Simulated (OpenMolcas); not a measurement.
Single-point calculation of CF₃ (part 1 of 2)

- system: CF₃, multiplicity 2, SMILES F[C](F)F
- method: HF/ANO-R0, ROHF, sfX2C (OpenMolcas 26.06)

The geometry comes from this level: PBE0-D4/def2-TZVP.

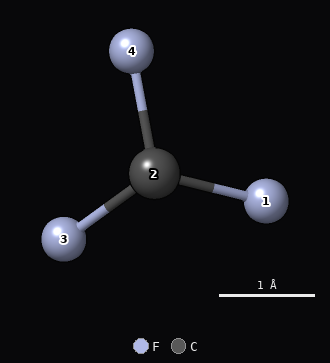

Figure 1. The input geometry (ball-and-stick view, seen at a tilt; atoms are numbered from 1 in the order of the input). Bond lengths as drawn: C–F 1.31 Å.

### The input
```
&GATEWAY
BasisSet
F.ANO-R0....
F1 -1.227500 0.024900 0.265400 angstrom
F3 0.658900 -1.044900 0.227300 angstrom
F4 0.608100 1.079500 -0.205900 angstrom
End of Basis
BasisSet
C.ANO-R0....
C2 -0.039500 -0.059500 -0.286700 angstrom
End of Basis
Finite
RX2C
&SEWARD
&SCF
UHF
Spin=2
PrOrbitals=1 1
&RASSCF
FileOrb=$Project.UnaOrb
Spin=2
Nactel=1 0 0
Inactive=16
Ras2=1
OutOrbitals=Canonical
OrbListing=Nothing
```

Launch command:
```bash
export MOLCAS_MEM=1860
pymolcas step1.input > step1.log
```

### Log
```
--- Start Module: gateway ---

                                              &GATEWAY

                       available to each process: 1.9 GB of memory, 1 thread

++    Symmetry information:
      ---------------------

                    Character Table for C1

                             E
                    a        1  x, y, xy, Rz, z, xz, Ry, yz, Rx, I
--

++    Basis set information:
      ----------------------

      Basis set label: F.ANO-R...2S1P.

      Electronic valence basis set:
      ------------------
      Associated Effective Charge   9.000000 au
      Associated Actual Charge      9.000000 au
      Nuclear Model: Finite nucleus - Gaussian distribution
        Gaussian exponent, Xi/bohr**(-2):  5.35469E+08

      Shell  nPrim  nBasis  Cartesian Spherical Contaminant
         s      13       2        X
         p       8       1        X

      Basis set label: C.ANO-R...2S1P.

      Electronic valence basis set:
      ------------------
      Associated Effective Charge   6.000000 au
      Associated Actual Charge      6.000000 au
      Nuclear Model: Finite nucleus - Gaussian distribution
        Gaussian exponent, Xi/bohr**(-2):  6.80775E+08

      Shell  nPrim  nBasis  Cartesian Spherical Contaminant
         s      12       2        X
         p       7       1        X
--

++    Molecular structure info:
      -------------------------

                    ************************************************
                    **** Cartesian Coordinates / bohr, angstrom ****
                    ************************************************

     Center  Label                x              y              z                     x              y              z
        1      F1              -2.319639       0.047054       0.501533             -1.227500       0.024900       0.265400
        2      F3               1.245141      -1.974575       0.429535              0.658900      -1.044900       0.227300
        3      F4               1.149142       2.039959      -0.389095              0.608100       1.079500      -0.205900
        4      C2              -0.074644      -0.112439      -0.541784             -0.039500      -0.059500      -0.286700

                    ***************************************
                    *    InterNuclear Distances / bohr    *
                    ***************************************

               1 F1            2 F3            3 F4            4 C2
    1 F1       0.000000
    2 F3       4.098758        0.000000
    3 F4       4.098455        4.098275        0.000000
    4 C2       2.480716        2.480493        2.480682        0.000000

                    *******************************************
                    *    InterNuclear Distances / angstrom    *
                    *******************************************

               1 F1            2 F3            3 F4            4 C2
    1 F1       0.000000
    2 F3       2.168969        0.000000
    3 F4       2.168809        2.168713        0.000000
    4 C2       1.312738        1.312620        1.312721        0.000000

                    **************************************
                    *    Valence Bond Angles / degree    *
                    **************************************
                          Atom centers                 Phi
                      1 F1       4 C2       2 F3       111.41
                      1 F1       4 C2       3 F4       111.39
                      2 F3       4 C2       3 F4       111.39
--

            Nuclear Potential Energy            124.59602650 au

--- Stop Module: gateway /rc=_RC_ALL_IS_WELL_ ---

--- Start Module: seward ---

                                              &SEWARD

                       available to each process: 1.9 GB of memory, 1 thread

               SEWARD will generate:
                  Multipole Moment integrals up to order  2
                  Kinetic Energy integrals
                  Nuclear Attraction integrals (finite nuclei - Gaussian type)
                  One-Electron Hamiltonian integrals
                  Velocity integrals
                  Relativistic X2C integrals
                  Orbital angular momentum around (  0.0076   0.0114   0.0550 )
                  Velocity quadrupole around (  0.0076   0.0114   0.0550 )
                  Atomic mean-field integrals
                  Two-Electron Repulsion integrals

                   Integrals are discarded if absolute value <: 1.00E-14
                   Integral cutoff threshold is set to       <: 1.00E-16

            Nuclear Potential Energy            124.59602650 au

      Basis set specifications :
      Symmetry species         a
      Basis functions           20

--- Stop Module: seward /rc=_RC_ALL_IS_WELL_ ---
--- Module seward spent 1 second ---

--- Start Module: scf ---

                                                &SCF

                       available to each process: 1.9 GB of memory, 1 thread

++    Input section:
      --------------

      Header of the integral files:

      Cartesian coordinates in angstrom:
      -----------------------------------------------------
      No.  Label        X            Y            Z
      -----------------------------------------------------
       1   F1        -1.22750000   0.02490000   0.26540000
       2   F3         0.65890000  -1.04490000   0.22730000
       3   F4         0.60810000   1.07950000  -0.20590000
       4   C2        -0.03950000  -0.05950000  -0.28670000
      -----------------------------------------------------
      Nuclear repulsion energy =  124.59602650
--

++    Orbital specifications:
      -----------------------

      Symmetry species               1
                                     a
      Frozen orbitals                0
      Occupied orbitals alpha       17
      Occupied orbitals beta        16
      Secondary orbitals alpha       3
      Secondary orbitals beta        4
      Deleted orbitals               0
      Total number of orbitals      20
      Number of basis functions     20
--

      Molecular charge                           0.000

++    Optimization specifications:
      ----------------------------

      SCF Algorithm: Conventional USCF
      D(i)-D(i-1) density differences are used
      Number of density matrices in core                 5
      Maximum number of NDDO SCF iterations            400
      Maximum number of HF SCF iterations              400
      Threshold for SCF energy change             1.00E-09
      Threshold for density matrix                1.00E-04
      Threshold for Fock matrix                   1.50E-04
      Threshold for linear dependence             1.00E-09
      Threshold at which DIIS is turned on        1.50E-01
      Maximum depth in the DIIS procedure                5
      Maximum depth in the BFGS Hessian update          30
      Threshold at which QNR/C2DIIS is turned on  7.50E-02
      Threshold for Norm(delta) (QNR/C2DIIS)      1.00E-03
      All orbitals punched on: UHFORB
--

      Input vectors read from INPORB
      Orbital file label: *Guess orbitals

++ Convergence information
                               UHF SCF        iterations: Energy and convergence statistics

Iter     Tot. SCF        One-elec.       Two-elec.     Energy      Max Dij or  Max Fij      DNorm      TNorm      AccCon     Time
         Energy          Energy          Energy        Change      Delta Norm                                                in Sec.
   1  -335.862106537  -720.633108068   260.174975029   0.00E+00    3.26E-01*   1.73E-01*    8.27E+00   7.20E+01   None         0.
   2  -336.085949626  -719.373605272   258.691629142  -2.24E-01*   1.23E-01*   5.18E-02*    1.66E+00   7.18E+01   EDIIS        0.
   3  -336.099503878  -719.767570675   259.072040294  -1.36E-02*   2.91E-02*   1.54E-02*    3.72E-01   7.19E+01   c2DIIS       0.
   4  -336.101339992  -719.740678387   259.043311892  -1.84E-03*   3.24E-02*   9.05E-03*    1.47E-01   7.19E+01   QNRc2DIIS    0.
   5  -336.101718776  -719.767764619   259.070019340  -3.79E-04*   3.64E-02*   4.17E-03*    6.31E-02   7.19E+01   QNRc2DIIS    0.
   6  -336.101874944  -719.780099094   259.082197647  -1.56E-04*   3.18E-03*   1.10E-03*    7.15E-02   7.19E+01   QNRc2DIIS    0.
   7  -336.101880588  -719.781344943   259.083437852  -5.64E-06*   7.30E-03*   8.43E-04*    5.72E-03   7.19E+01   QNRc2DIIS    0.
   8  -336.101887402  -719.781660622   259.083746717  -6.81E-06*   9.27E-04    1.30E-04     1.39E-02   7.19E+01   QNRc2DIIS    0.
   9  -336.101887525  -719.781770841   259.083856813  -1.23E-07*   6.14E-05    1.44E-05     1.65E-03   7.19E+01   QNRc2DIIS    0.
  10  -336.101887526  -719.781722326   259.083808296  -1.22E-09*   7.89E-05    6.15E-06     1.15E-04   7.19E+01   QNRc2DIIS    0.
  11  -336.101887526  -719.781660825   259.083746796  -2.53E-10    2.93E-05    4.04E-06     1.53E-04   7.19E+01   QNRc2DIIS    0.

       Convergence after  11 Iterations
--

 *****************************************************************************************************************************
 *                                             SCF/KS-DFT Program, Final results                                             *
 *                                                       Final Results                                                       *
 *****************************************************************************************************************************

::    Total SCF energy                               -336.1018875265
      One-electron energy                            -719.7816608252
      Two-electron energy                             259.0837467956
      Nuclear repulsion energy                        124.5960265032
      Kinetic energy (interpolated)                   344.2077630809
      Virial theorem                                    0.9764506312
      Total spin, S(S+1)                                0.7556247269
      Total spin, S                                     0.5028084199
      Max non-diagonal density matrix element           0.0000186963
      Max non-diagonal Fock matrix element              0.0000046219

      All orbitals with orbital energies smaller than  E(LUMO)+0.5 are printed

++    Molecular orbitals:
      -------------------

      Title: UHF orbitals (alpha)

      Molecular orbitals for symmetry species 1: a

          Orbital            1         2         3         4         5         6         7         8         9        10
          Energy          -26.0793  -26.0793  -26.0792  -11.5567   -1.6915   -1.5761   -1.5760   -0.9027   -0.7839   -0.7552
          Occ. No.          1.0000    1.0000    1.0000    1.0000    1.0000    1.0000    1.0000    1.0000    1.0000    1.0000

          Orbital           11        12        13        14        15        16        17        18        19        20
          Energy           -0.7551   -0.6368   -0.6368   -0.5757   -0.5672   -0.5672   -0.3922    0.5317    0.5317    0.5319
          Occ. No.          1.0000    1.0000    1.0000    1.0000    1.0000    1.0000    1.0000    0.0000    0.0000    0.0000

--

++    Static properties:
      ------------------

      LoProp Charges per center

                   F1       F3       F4       C2
      Nuclear      9.0000   9.0000   9.0000   6.0000
      Electronic  -9.0874  -9.0873  -9.0874  -5.7380

      Total       -0.0874  -0.0873  -0.0874   0.2620
--

      All orbitals with orbital energies smaller than  E(LUMO)+0.5 are printed

++    Molecular orbitals:
      -------------------

      Title: UHF orbitals (beta)

      Molecular orbitals for symmetry species 1: a

          Orbital            1         2         3         4         5         6         7         8         9        10
          Energy          -26.0727  -26.0727  -26.0726  -11.5317   -1.6688   -1.5575   -1.5574   -0.8558   -0.7385   -0.7385
          Occ. No.          1.0000    1.0000    1.0000    1.0000    1.0000    1.0000    1.0000    1.0000    1.0000    1.0000

          Orbital           11        12        13        14        15        16        17        18        19        20
          Energy           -0.6882   -0.5746   -0.5746   -0.5712   -0.5642   -0.5641    0.1604    0.5526    0.5816    0.5818
          Occ. No.          1.0000    1.0000    1.0000    1.0000    1.0000    1.0000    0.0000    0.0000    0.0000    0.0000

--

++    Molecular charges:
      ------------------

      Mulliken charges per centre and basis function type
      ---------------------------------------------------
```

The OpenMolcas run behind this (4 atoms in its input) took 3.9 s (wall time) on one thread of AMD EPYC 7R43 (Zen 3). The host was shared, so the time is rough.
